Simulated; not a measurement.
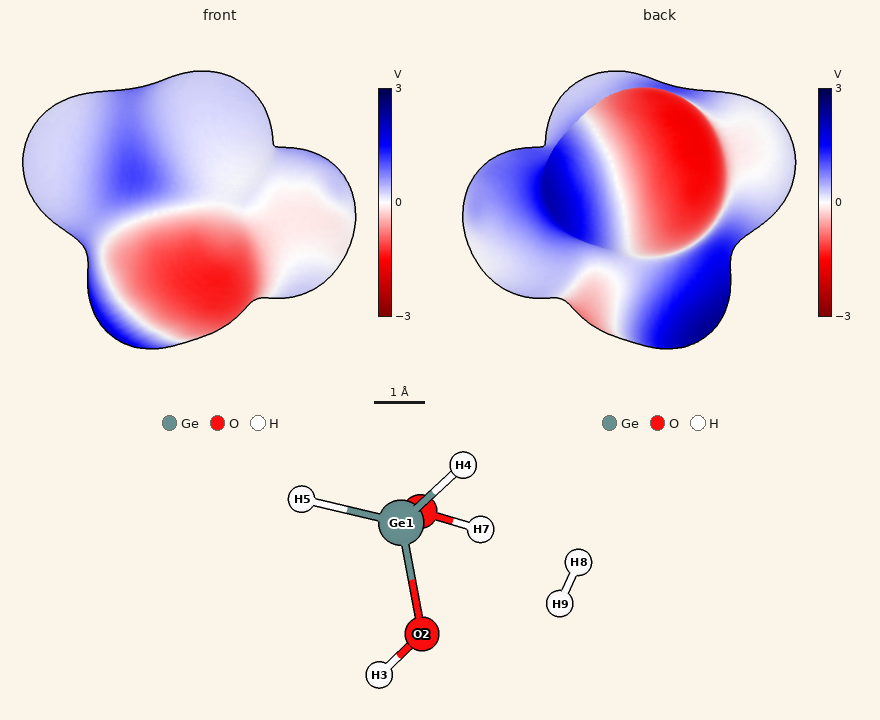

GeH₄O₂···H₂. The molecular electrostatic potential painted on the density surface at 0.002 e/bohr³, seen from the front and from behind; the colour scale runs from red (negative) to blue (positive). The bare structure is drawn below in the same view.

Not at a stationary point (largest force 2.0 eV/Å).

Method: RKS PBE/def2-SVP.

Input

```
crystal:
  periodic: [false, false, false]
  atoms:
    - { symbol: Ge, position_ang: [0.0, 0.0, 0.0] }
    - { symbol: O, position_ang: [0.0, 0.0, 2.12] }
    - { symbol: H, position_ang: [-0.9095, -0.2814, 2.4571] }
    - { symbol: H, position_ang: [1.4616, 0.0, -0.5162] }
    - { symbol: H, position_ang: [-0.73, 1.2648, -0.5162] }
    - { symbol: O, position_ang: [-0.8337, -1.4443, -0.5894] }
    - { symbol: H, position_ang: [-1.2883, -1.91, 0.183] }
    - { symbol: H, position_ang: [0.6884, -1.615, 0.5833] }
    - { symbol: H, position_ang: [0.5338, -1.2523, 1.5265] }
basis:
  gaussian: { orbitals: def2-SVP }
hamiltonian:
  xc: pbe
relax:
  f_tol: 0.15
  max_steps: 25
  restrain:
    - { distance: [0, 7], at: 2.75, k: 30.0 }
    - { distance: [8, 1], at: 2.21, k: 30.0 }
    - { distance: [0, 1], at: 1.77, k: 30.0 }
    - { distance: [8, 7], at: 0.66, k: 30.0 }
output:
  orbitals: {}
```

Command:

```sh
dft run input.yaml --threads 2 --pin off --max-ram 3072MiB --backend cpu --events-out ev --progress --plain --runs-dir out
```

The fields are those of the run's last geometry, not of the input's.

Where is the surface potential most negative and most positive?

Answer. The most negative region (about −1.5 V) lies over O6, the most positive (about +2.3 V) over H3. O6 is a likely acceptor of a hydrogen bond.

Timing: the PBE/def2-SVP relaxation behind this (9 atoms in its input) took 15 s (wall time) on 2 threads of Arm Neoverse V2, with a peak memory of 0.12 GiB. The host was shared, so the time is rough. The program was a development build.
